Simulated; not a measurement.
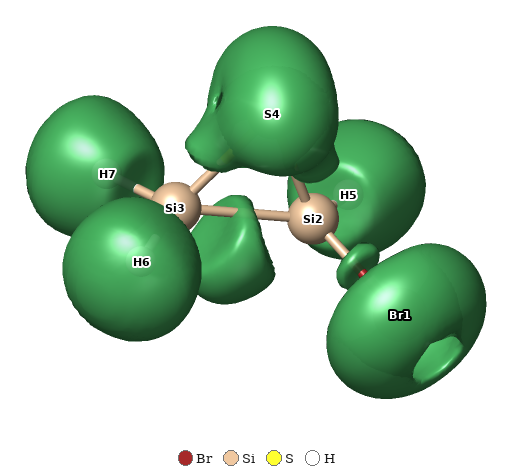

*BrH₃SSi₂. Isosurface of the ELF at 0.8 (green), seen at an oblique angle. Only the valence region is drawn (cores and ρ < 0.01 e/Å³ removed).*

Level of theory: RKS B3LYP-D4/def2-SVP.

```xyz
7

Br   -2.6701    1.0268   -0.2511
Si   -0.6123    0.3435   -0.7994
Si    0.8944   -0.2116    0.7843
S    -0.1386   -1.7290   -0.4205
H    -0.3077    0.8355   -2.1636
H     0.5306   -0.1949    2.2246
H     2.3652   -0.1383    0.5800
```

Q: What do the ELF domains correspond to?

A: The surface consists of one region between bonded Br–Si atoms (shared pairs), three regions around hydrogen nuclei, one region on S in which the atom's valence shell and bonds are merged, one region on Si in which the atom's valence shell and bonds are merged and one ring or bowl of non-bonding electrons around Br.

Values along some short contacts:
Si–S (2.16 Å): the ELF peaks at about 0.85 between the atoms (a shared electron pair). Si–Br (2.24 Å): the ELF peaks at about 0.85 between the atoms; a polar covalent bond.

The B3LYP-D4/def2-SVP relaxation behind this (7 atoms in its input) took 11 s of wall time on 2 threads of Intel Xeon 6975P-C (Granite Rapids), with a peak memory of 0.25 GiB. The host was shared, and the program was a development build.
